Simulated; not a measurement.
H$_{5}$N$_{2}$Si (SMILES N[SiH]N) (doublet)

Input file:

```
crystal:
  periodic: [false, false, false]
  atoms:
    - { symbol: "N", position_ang: [-0.7911, 0.4653, -0.9103] }
    - { symbol: Si, position_ang: [0.6647, 0.5567, -0.1631] }
    - { symbol: "N", position_ang: [0.4645, -0.9918, 0.4685] }
    - { symbol: H, position_ang: [-0.9029, -0.45955, -1.15038] }
    - { symbol: H, position_ang: [-0.74148, 0.96526, -1.85382] }
    - { symbol: H, position_ang: [0.5126, 1.4955, 0.9715] }
    - { symbol: H, position_ang: [0.5226, -1.6627, -0.2776] }
    - { symbol: H, position_ang: [1.3376, -1.2067, 1.0563] }
magnetization:
  spin_polarized: true
  initial_magnetization: 1
basis:
  gaussian: { orbitals: def2-SVP }
hamiltonian:
  xc: b3lyp
  dispersion: d4
relax:
  f_tol: 0.015
  max_steps: 40
output:
  orbitals: {}
```

Launched as:

```sh
dft run input.yaml --threads 1 --pin off --max-ram 2048MiB --backend cpu --events-out ev --progress --plain --runs-dir out
```

The fields are those of the relaxed geometry.

The calculation used UKS B3LYP-D4/def2-SVP.

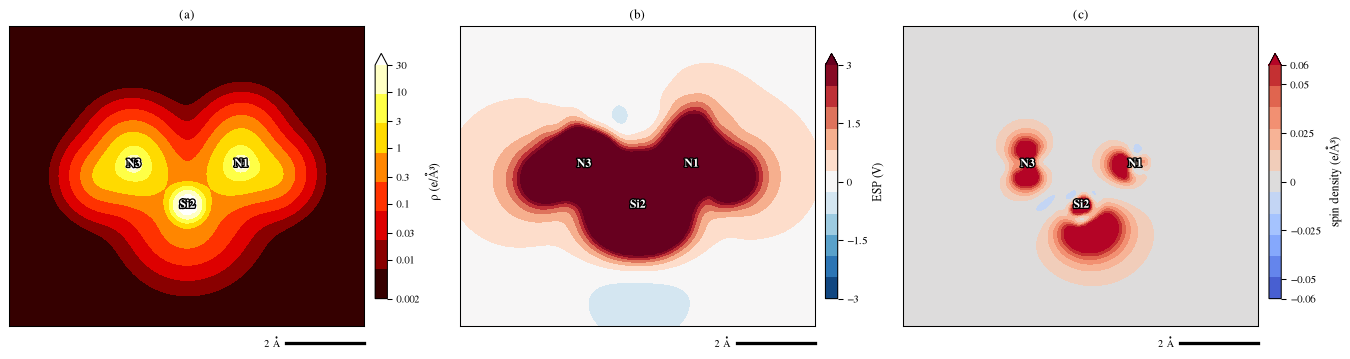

Figure 1. (a) total electron density; (b) molecular electrostatic potential; (c) spin density on the plane of atoms N1, Si2 and N3.

Question: Read the bonding off the picture.

Answer:
- The section cuts through N and Si sites.
- Si–N (1.73 Å): the density is about 1 e/Å³ at the midpoint.
- The unpaired spin (1 electron) lies mostly on Si2 (about 0.7), N3 (about 0.1) and H6 (about 0.1), in electrons by Hirshfeld's partition.
- In this plane, outside the dense part of the molecule, the potential is most negative (−0.4 V) near H6, which lies off the plane.

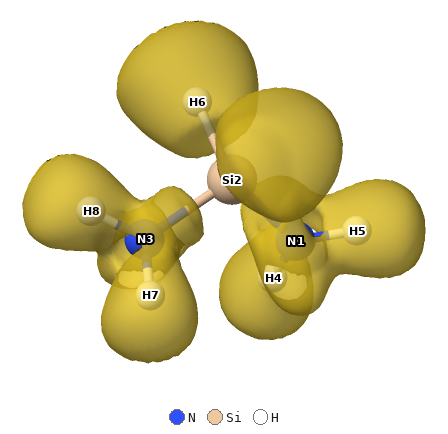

Figure 2. Isosurface of the ELF at 0.75 (yellow), seen at a tilt. Core shells and regions of very low density are left out.

Question: Identify the bonds, lone pairs and shells in this picture.

Answer: The surface consists of one region around a hydrogen nucleus, one lobe on Si, pointing away from the bonds (non-bonding electrons) and two joined regions spread over several atoms (H, N), in which their bonds and any lone pairs are merged. Along the contacts the grid gives the following. Si–N (1.73 Å): the ELF peaks at about 0.90 between the atoms; a polar covalent bond. N–H (1.01 Å): the ELF climbs to about 1 towards the hydrogen, as it does in any bond to H (a covalent bond by its length).

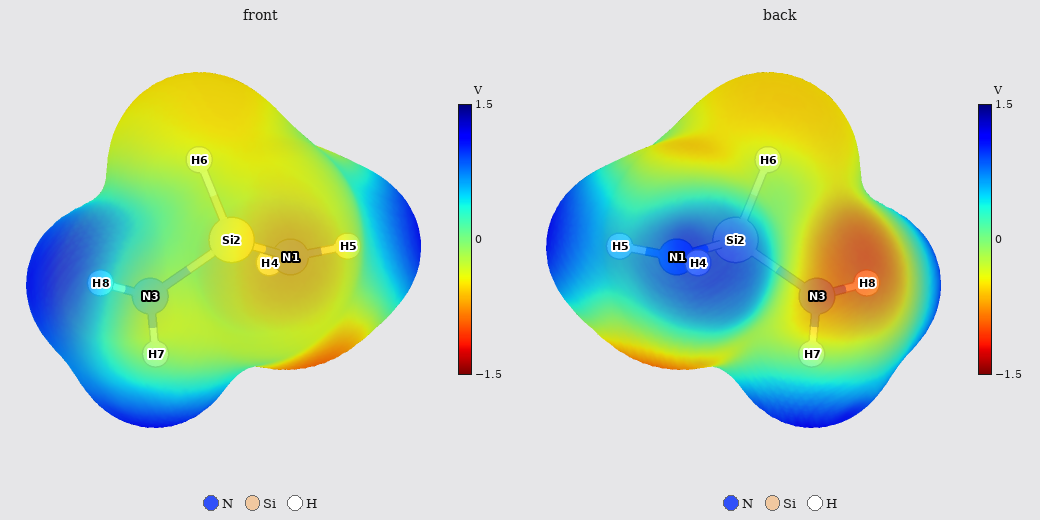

Figure 3. The molecular electrostatic potential painted on the density surface at 0.001 e/bohr³, seen from the front and from behind; red is negative and blue positive.

Question: Describe the electrostatic potential map.

Answer: The most negative region (about −1.0 V) lies over N3, the most positive (about +1.1 V) over H5, H7 and H8.

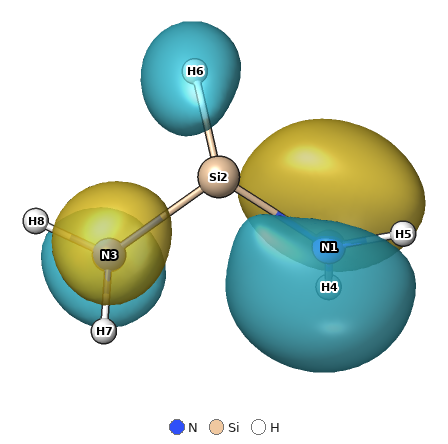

Figure 4. The HOMO−1 (α) at ±0.1 Å⁻³ᐟ² (yellow and cyan are the two phases), seen across its widest extent.

Question: Describe this orbital and give its energy.

Answer: It lies mainly on N1 (about 60 %) and N3 (about 10 %). Its energy is −6.85 eV.

The B3LYP-D4/def2-SVP relaxation behind this (8 atoms in its input) took 2.2 min of wall time on one thread (processor not recorded). The program was a development build.
